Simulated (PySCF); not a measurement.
# Geometry relaxation, with input and output: CHF3O

System: CHF3O, SMILES OC(F)(F)F.
Method: PBE0-D3(BJ)/def2-TZVP geometry optimisation, gas phase (PySCF 2.14.0).

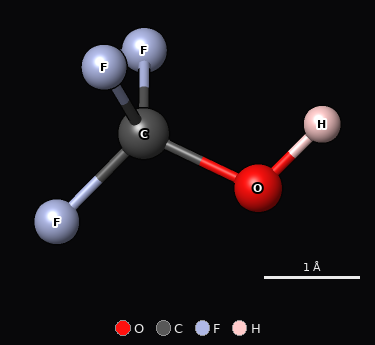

Fig. 1: The input geometry (ball-and-stick view, seen at a tilt). Bond lengths as drawn: C–F 1.33 to 1.35 Å, C–O 1.35 Å and H–O 0.96 Å.

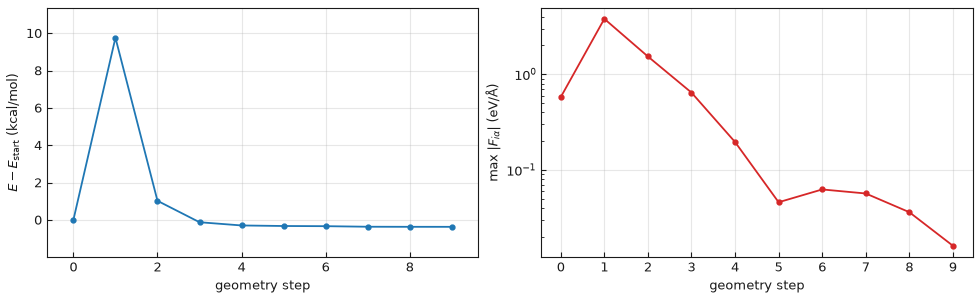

Fig. 2: Progress of the relaxation, step by step (steps are counted from 0).

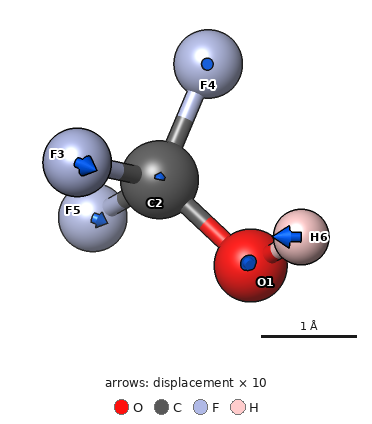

Fig. 3: The starting structure with the displacements as blue arrows, magnified 10 times (ball-and-stick view, seen at a tilt). The two geometries are laid on each other by the best rigid fit. After 9 geometry steps the energy has fallen by 0.37 kcal/mol. Largest force component: 0.58 eV/Å at the start, 0.016 eV/Å at the end. The atom that moves furthest after the best rigid fit is H6 (0.032 Å). By element the largest moves are H 0.032 Å, F 0.028 Å, O 0.018 Å, C 0.009 Å. Among the contacts that change: O1–C2 1.349 → 1.341 Å, C2–F4 1.347 → 1.340 Å, C2–F5 1.325 → 1.319 Å, C2–F3 1.344 → 1.340 Å. (Atoms are counted from 1 in the order of the input.)

These pictures come from the run below.

The input
```
{"job": {"xc": "PBE0", "basis": "def2-TZVP", "d3": "d3bj", "grid": 2, "shake": 0.01, "kind": "geom"}, "charge": 0, "multiplicity": 1}
O      0.998510    -0.395170    -0.276340
C     -0.285420    -0.031900    -0.080790
F     -0.730910    -0.320800     1.154410
F     -0.462580     1.295740    -0.227210
F     -1.073130    -0.661230    -0.940840
H      1.577700     0.083350     0.326100
```

The first line tells a small driver script what to run in PySCF; the rest is the geometry in Å.

Command:
```bash
OMP_NUM_THREADS=1 python <driver script> task.json out
```

What the program printed
```
step   0  E = -413.26222210  max force = 0.011237
step   1  E = -413.24667760  max force = 0.073690
step   2  E = -413.26059629  max force = 0.029812
step   3  E = -413.26242447  max force = 0.012514
step   4  E = -413.26269965  max force = 0.003815
step   5  E = -413.26274669  max force = 0.000897
step   6  E = -413.26276155  max force = 0.001219
step   7  E = -413.26280891  max force = 0.001107
step   8  E = -413.26281572  max force = 0.000706
step   9  E = -413.26281719  max force = 0.000314
optimisation converged
```

Trajectory as extended XYZ (Å, eV, eV/Å), 10 frames, from step=0 to step=9
```
6
Properties=species:S:1:pos:R:3:forces:R:3 step=0 energy=-11245.43785
O     0.9985   -0.3952   -0.2763   -0.5778  -0.1299  -0.1547
C    -0.2854   -0.0319   -0.0808   -0.1588   0.2642   0.2588
F    -0.7309   -0.3208    1.1544    0.2615  -0.0607  -0.0984
F    -0.4626    1.2957   -0.2272    0.1061  -0.2735  -0.1126
F    -1.0731   -0.6612   -0.9408    0.4930   0.1249   0.0462
H     1.5777    0.0833    0.3261   -0.1240   0.0751   0.0607
6
Properties=species:S:1:pos:R:3:forces:R:3 step=1 energy=-11245.01487
O    -0.4124    0.9325   -0.0470   -3.7893   2.3543   1.7816
C     0.1966   -0.2134   -0.1150    3.6303   2.1190   1.7629
F     0.4756   -0.7545    1.0788   -0.0788  -0.0737   0.6049
F    -0.3505   -1.0912   -0.8019   -2.2879  -3.2112  -2.5969
F     1.3766    0.1206   -0.6828    0.3460  -0.6166  -0.1186
H    -1.2530    0.9734    0.5347    2.1797  -0.5718  -1.4338
6
Properties=species:S:1:pos:R:3:forces:R:3 step=2 energy=-11245.39361
O    -0.4422    0.9734   -0.0294   -0.8458   0.2531   0.3226
C     0.2175   -0.1840   -0.1186    1.5330   0.5727   0.5276
F     0.4672   -0.7201    1.0933   -0.1999   0.0353  -0.1993
F    -0.3882   -1.1037   -0.8343   -0.3842  -0.3546  -0.3589
F     1.4176    0.0813   -0.6873   -0.9556  -0.2414   0.2597
H    -1.2389    0.9206    0.5433    0.8525  -0.2651  -0.5517
6
Properties=species:S:1:pos:R:3:forces:R:3 step=3 energy=-11245.44336
O    -0.4390    0.9892   -0.0323    0.1704   0.0932   0.0063
C     0.2316   -0.1648   -0.1052    0.6435   0.1125  -0.2335
F     0.4520   -0.7089    1.1037   -0.0229   0.1073  -0.1992
F    -0.4102   -1.0783   -0.8309   -0.1224  -0.2230  -0.0367
F     1.4048    0.0737   -0.6934   -0.3551  -0.1266   0.2994
H    -1.2063    0.8566    0.5251   -0.3135   0.0366   0.1636
6
Properties=species:S:1:pos:R:3:forces:R:3 step=4 energy=-11245.45085
O    -0.4376    0.9923   -0.0254    0.1199   0.0364  -0.0875
C     0.2363   -0.1625   -0.1106    0.1962   0.0036  -0.0149
F     0.4543   -0.7051    1.0941    0.0115  -0.0206   0.0691
F    -0.4118   -1.0849   -0.8295   -0.0437  -0.0118  -0.0522
F     1.4052    0.0690   -0.6866   -0.1395  -0.0037   0.0255
H    -1.2135    0.8587    0.5250   -0.1444  -0.0038   0.0600
6
Properties=species:S:1:pos:R:3:forces:R:3 step=5 energy=-11245.45213
O    -0.4338    0.9926   -0.0217    0.0087   0.0063   0.0325
C     0.2403   -0.1637   -0.1077   -0.0461   0.0177  -0.0184
F     0.4608   -0.7086    1.0964    0.0004  -0.0106   0.0037
F    -0.4144   -1.0828   -0.8298    0.0011   0.0001   0.0286
F     1.4018    0.0690   -0.6881    0.0220   0.0010  -0.0093
H    -1.2218    0.8611    0.5179    0.0139  -0.0146  -0.0371
6
Properties=species:S:1:pos:R:3:forces:R:3 step=6 energy=-11245.45253
O    -0.4310    0.9943   -0.0180    0.0046  -0.0010   0.0374
C     0.2414   -0.1628   -0.1066   -0.0627  -0.0015  -0.0075
F     0.4635   -0.7105    1.0961    0.0071   0.0036   0.0055
F    -0.4173   -1.0808   -0.8269    0.0034   0.0053   0.0144
F     1.4015    0.0689   -0.6891    0.0330   0.0006  -0.0136
H    -1.2252    0.8584    0.5114    0.0145  -0.0069  -0.0363
6
Properties=species:S:1:pos:R:3:forces:R:3 step=7 energy=-11245.45382
O    -0.4146    1.0019    0.0078   -0.0296  -0.0152   0.0223
C     0.2457   -0.1598   -0.0991   -0.0416  -0.0441   0.0463
F     0.4831   -0.7204    1.0959    0.0023   0.0279  -0.0188
F    -0.4340   -1.0685   -0.8128    0.0099   0.0229  -0.0084
F     1.3984    0.0680   -0.6955    0.0569  -0.0109  -0.0293
H    -1.2457    0.8463    0.4706    0.0021   0.0195  -0.0121
6
Properties=species:S:1:pos:R:3:forces:R:3 step=8 energy=-11245.45401
O    -0.4123    1.0024    0.0145   -0.0001   0.0044   0.0055
C     0.2467   -0.1596   -0.0969   -0.0217  -0.0363   0.0359
F     0.4885   -0.7227    1.0958    0.0027   0.0261  -0.0168
F    -0.4368   -1.0649   -0.8099   -0.0039  -0.0010  -0.0177
F     1.3986    0.0667   -0.6977    0.0181   0.0023  -0.0020
H    -1.2518    0.8457    0.4612    0.0049   0.0045  -0.0049
6
Properties=species:S:1:pos:R:3:forces:R:3 step=9 energy=-11245.45405
O    -0.4110    1.0024    0.0175    0.0011   0.0051  -0.0059
C     0.2465   -0.1603   -0.0959    0.0071  -0.0050   0.0162
F     0.4913   -0.7229    1.0958   -0.0093   0.0035  -0.0102
F    -0.4383   -1.0640   -0.8097    0.0001   0.0002   0.0000
F     1.3983    0.0666   -0.6980    0.0044  -0.0039  -0.0019
H    -1.2539    0.8457    0.4573   -0.0035   0.0002   0.0020
```

Results in brief

```tsv
quantity	value
outcome	converged
total energy	−413.262817 hartree
dipole moment	2.00 D
point group	Cs
hardware	1 CPU thread, shared host
wall time	1.9 min
peak memory	0.65 GiB
```

Hardware used: one thread of Arm Neoverse N1. The machine was shared with other jobs.
